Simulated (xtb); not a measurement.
# C₂H₇NPSi (charge +2): energy and gradient calculation

- system: C₂H₇NPSi, charge +2, multiplicity 2
- method: GFN2-xTB (xtb 6.7.1)

The geometry is that of the parent species in another charge or spin state. The geometry comes from this level: GFN2-xTB.

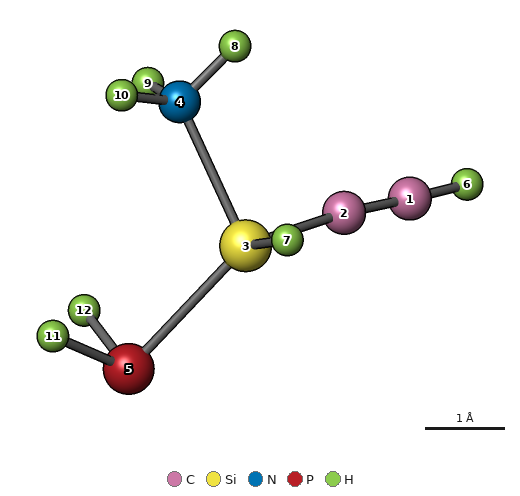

**Figure 1.** The structure as given in the input (ball-and-stick view, seen at a tilt; atoms are numbered from 1 in the order of the input).

## Results in brief

| quantity | value |
| --- | --- |
| outcome | converged |
| electrons treated | 27 |
| total energy | −13.871802 hartree |
| dispersion energy | −0.006392 hartree |
| basis functions | 39 |
| largest force | 1.844 eV/Å |
| hardware | 1 thread of Intel Xeon (Granite Rapids), 64 GiB of memory available, shared host |
| peak memory | 0.07 GiB |

## Input (input.xyz)
```
12

C     -0.855100     2.595670     0.723220
C     -0.428240     1.618940     0.161970
Si     0.129140     0.154070    -0.800760
N      1.140140    -0.683300     0.726040
P     -1.485490    -1.197390    -1.541650
H     -1.213220     3.447510     1.230460
H      1.309490     0.425460    -1.614260
H      1.837520    -0.030830     1.086150
H      0.518600    -0.912900     1.501220
H      1.628610    -1.535250     0.452590
H     -0.655860    -2.316480    -1.658060
H     -1.925610    -1.565500    -0.266930
```

Launched with:
```bash
xtb input.xyz --gfn 2 --grad -c 2 -u 1 --json | tee xtb.out
```

## Output
```
* xtb version 6.7.1
   ID    Z sym.   atoms
    1    6 C      1, 2
    2   14 Si     3
    3    7 N      4
    4   15 P      5
    5    1 H      6-12

           -------------------------------------------------
          |                Calculation Setup                |
           -------------------------------------------------

          program call               : xtb input.xyz --gfn 2 --grad -c 2 -u 1 --json
          coordinate file            : input.xyz
          omp threads                :                     1

           -------------------------------------------------
          |                 G F N 2 - x T B                 |
           -------------------------------------------------

      * Hamiltonian:
        H0-scaling (s, p, d)           1.850000    2.230000    2.230000
        zeta-weighting                 0.500000
      * Dispersion:
        s8                             2.700000
        a1                             0.520000
        a2                             5.000000
        s9                             5.000000
      * Repulsion:
        kExp                           1.500000    1.000000
        rExp                           1.000000
      * Coulomb:
        alpha                          2.000000
        third order                    shell-resolved
        anisotropic                    true
        a3                             3.000000
        a5                             4.000000
        cn-shift                       1.200000
        cn-exp                         4.000000
        max-rad                        5.000000

          ...................................................
          :                      SETUP                      :
          :.................................................:
          :  # basis functions                  39          :
          :  # atomic orbitals                  37          :
          :  # shells                           19          :
          :  # electrons                        27          :
          :  max. iterations                   250          :
          :  Hamiltonian                  GFN2-xTB          :
          :  restarted?                      false          :
          :  GBSA solvation                  false          :
          :  PC potential                    false          :
          :  electronic temp.          300.0000000     K    :
          :  accuracy                    1.0000000          :
          :  -> integral cutoff          0.2500000E+02      :
          :  -> integral neglect         0.1000000E-07      :
          :  -> SCF convergence          0.1000000E-05 Eh   :
          :  -> wf. convergence          0.1000000E-03 e    :
          :  Broyden damping             0.4000000          :
          :  net charge                          2          :
          :  unpaired electrons                  1          :
          ...................................................

 iter      E             dE          RMSdq      gap      omega  full diag
   1    -13.9700373 -0.139700E+02  0.830E+00    2.84       0.0  T
   2    -14.0912217 -0.121184E+00  0.543E+00    3.88       1.0  T
   3    -14.0844865  0.673513E-02  0.330E+00    4.06       1.0  T
   4    -13.8393075  0.245179E+00  0.486E+00    3.56       1.0  T
   5    -14.0941602 -0.254853E+00  0.164E+00    3.85       1.0  T
   6    -14.1080901 -0.139300E-01  0.843E-01    4.06       1.0  T
   7    -14.1081433 -0.531096E-04  0.567E-01    4.14       1.0  T
   8    -14.1094036 -0.126032E-02  0.407E-01    4.12       1.0  T
   9    -14.1095300 -0.126458E-03  0.209E-01    4.15       1.0  T
  10    -14.1097715 -0.241518E-03  0.900E-02    4.17       1.0  T
  11    -14.1097971 -0.255346E-04  0.327E-02    4.17       1.0  T
  12    -14.1097978 -0.702322E-06  0.890E-03    4.17       3.2  T
  13    -14.1097978 -0.212048E-07  0.376E-03    4.17       7.7  T
  14    -14.1097978 -0.195140E-07  0.246E-03    4.17      11.7  T
  15    -14.1097979 -0.327196E-07  0.914E-04    4.17      31.6  T
  16    -14.1097979 -0.343874E-08  0.363E-04    4.17      79.6  T

   *** convergence criteria satisfied after 16 iterations ***

         #    Occupation            Energy/Eh            Energy/eV
      -------------------------------------------------------------
         1        2.0000           -1.1312110             -30.7818
       ...           ...                  ...                  ...
         8        2.0000           -0.8315213             -22.6268
         9        2.0000           -0.8144160             -22.1614
        10        2.0000           -0.7922853             -21.5592
        11        2.0000           -0.7852397             -21.3675
        12        2.0000           -0.7732684             -21.0417
        13        2.0000           -0.7714172             -20.9913
        14        1.0000           -0.7506584             -20.4265 (HOMO)
        15                         -0.5974042             -16.2562 (LUMO)
        16                         -0.5808994             -15.8071
        17                         -0.5647627             -15.3680
        18                         -0.5348015             -14.5527
        19                         -0.5172688             -14.0756
       ...                                ...                  ...
        37                          1.0303793              28.0380
      -------------------------------------------------------------
                  HL-Gap            0.1532542 Eh            4.1703 eV
             Fermi-level           -0.7175029 Eh          -19.5242 eV

 SCC (total)                   0 d,  0 h,  0 min,  0.007 sec
 SCC setup                      ...        0 min,  0.000 sec (  0.992%)
 Dispersion                     ...        0 min,  0.000 sec (  0.629%)
 classical contributions        ...        0 min,  0.000 sec (  0.226%)
 integral evaluation            ...        0 min,  0.001 sec ( 14.167%)
 iterations                     ...        0 min,  0.004 sec ( 57.540%)
 molecular gradient             ...        0 min,  0.002 sec ( 25.102%)
 printout                       ...        0 min,  0.000 sec (  1.208%)

         :::::::::::::::::::::::::::::::::::::::::::::::::::::
         ::                     SUMMARY                     ::
         :::::::::::::::::::::::::::::::::::::::::::::::::::::
         :: total energy             -13.871802002139 Eh    ::
         :: gradient norm              0.051701962240 Eh/a0 ::
         :: HOMO-LUMO gap              4.170259537654 eV    ::
         ::.................................................::
         :: SCC energy               -14.109775210677 Eh    ::
         :: -> isotropic ES            0.362232241225 Eh    ::
         :: -> anisotropic ES         -0.034051096416 Eh    ::
         :: -> anisotropic XC          0.013526027106 Eh    ::
         :: -> dispersion             -0.006392384706 Eh    ::
         :: repulsion energy           0.237973208538 Eh    ::
         :: add. restraining           0.000000000000 Eh    ::
         :: total charge               2.000000000000 e     ::
         :::::::::::::::::::::::::::::::::::::::::::::::::::::

           -------------------------------------------------
          |                Property Printout                |
           -------------------------------------------------

    * Orbital Energies and Occupations

         #    Occupation            Energy/Eh            Energy/eV
      -------------------------------------------------------------
         1        2.0000           -1.1312110             -30.7818
         2        2.0000           -1.0016613             -27.2566
         3        2.0000           -0.9791944             -26.6452
         4        2.0000           -0.9456487             -25.7324
         5        2.0000           -0.9063371             -24.6627
         6        2.0000           -0.9017764             -24.5386
         7        2.0000           -0.8494069             -23.1135
         8        2.0000           -0.8315213             -22.6268
         9        2.0000           -0.8144160             -22.1614
        10        2.0000           -0.7922853             -21.5592
        11        2.0000           -0.7852397             -21.3675
        12        2.0000           -0.7732684             -21.0417
        13        2.0000           -0.7714172             -20.9913
        14        1.0000           -0.7506584             -20.4265 (HOMO)
        15                         -0.5974042             -16.2562 (LUMO)
        16                         -0.5808994             -15.8071
        17                         -0.5647627             -15.3680
        18                         -0.5348015             -14.5527
        19                         -0.5172688             -14.0756
        20                         -0.5029739             -13.6866
        21                         -0.4324038             -11.7663
        22                         -0.3945053             -10.7350
        23                         -0.3587262              -9.7614
        24                         -0.3511215              -9.5545
        25                         -0.3295272              -8.9669
       ...                                ...                  ...
        37                          1.0303793              28.0380
      -------------------------------------------------------------
                  HL-Gap            0.1532542 Eh            4.1703 eV
             Fermi-level           -0.7175029 Eh          -19.5242 eV

     #   Z          covCN         q      C6AA      α(0)
     1   6 C        1.910     0.043    29.996     8.845
     2   6 C        1.862    -0.062    32.814     9.253
     3  14 Si       3.494     0.551    99.519    19.317
     4   7 N        3.341    -0.315    28.084     7.871
     5  15 P        2.882     0.438   142.335    21.438
     6   1 H        0.928     0.215     1.025     1.583
     7   1 H        0.919     0.115     1.655     2.012
     8   1 H        0.860     0.283     0.766     1.371
     9   1 H        0.860     0.259     0.850     1.444
    10   1 H        0.860     0.259     0.851     1.445
    11   1 H        0.977     0.108     1.711     2.044
    12   1 H        0.977     0.106     1.725     2.052

 Mol. C6AA /au·bohr⁶  :       2099.551933
 Mol. C8AA /au·bohr⁸  :      80363.632062
 Mol. α(0) /au        :         78.676484

Wiberg/Mayer (AO) data.
largest (>0.10) Wiberg bond orders for each atom

 ---------------------------------------------------------------------------
     #   Z sym  total        # sym  WBO       # sym  WBO       # sym  WBO
 ---------------------------------------------------------------------------
     1   6 C    3.893 --     2 C    2.739     6 H    0.925     3 Si   0.138
     2   6 C    3.968 --     1 C    2.739     3 Si   1.029     5 P    0.101
     3  14 Si   3.598 --     2 C    1.029     5 P    0.875     7 H    0.793
                             4 N    0.646     1 C    0.138
     4   7 N    3.510 --    10 H    0.926     9 H    0.925     8 H    0.908
                             3 Si   0.646
     5  15 P    3.022 --    11 H    0.936    12 H    0.933     3 Si   0.875
                             2 C    0.101
     6   1 H    0.951 --     1 C    0.925
     7   1 H    0.983 --     3 Si   0.793
     8   1 H    0.920 --     4 N    0.908
     9   1 H    0.933 --     4 N    0.925
    10   1 H    0.933 --     4 N    0.926
    11   1 H    0.984 --     5 P    0.936
    12   1 H    0.989 --     5 P    0.933
 ---------------------------------------------------------------------------

Topologies differ in total number of bonds
Writing topology from bond orders to xtbtopo.mol

molecular dipole:
                 x           y           z       tot (Debye)
 q only:       -0.489      -0.904      -1.206
   full:       -0.442      -1.415      -1.087       4.673
molecular quadrupole (traceless):
                xx          xy          yy          xz          yz          zz
 q only:       -2.699      -0.834       5.947       6.570       9.153      -3.248
  q+dip:       -3.454      -1.891       8.011       5.592      12.063      -4.557
   full:       -3.045      -0.969       7.029       6.993       9.632      -3.983

           -------------------------------------------------
          | TOTAL ENERGY              -13.871802002139 Eh   |
          | GRADIENT NORM               0.051701962240 Eh/α |
          | HOMO-LUMO GAP               4.170259537654 eV   |
           -------------------------------------------------

------------------------------------------------------------------------
------------------------------------------------------------------------
 total:
 *  cpu-time:     0 d,  0 h,  0 min,  0.014 sec
 * ratio c/w:     0.998 speedup
 SCF:
 *  cpu-time:     0 d,  0 h,  0 min,  0.007 sec
 * ratio c/w:     0.997 speedup
```

## Standard error
```
normal termination of xtb
```

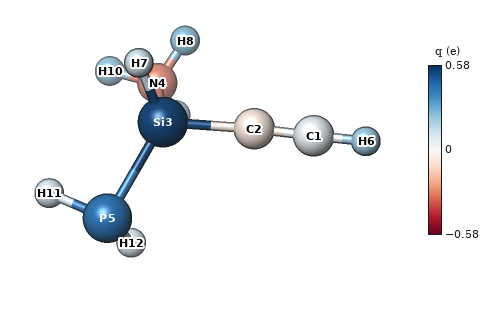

**Figure 2.** Mulliken charges, as the colour of each atom (ball-and-stick view, seen at a tilt; atoms are numbered from 1 in the order of the input). By element: C −0.06 to +0.04, Si +0.55, N −0.31, P +0.44 and H +0.11 to +0.28 e.
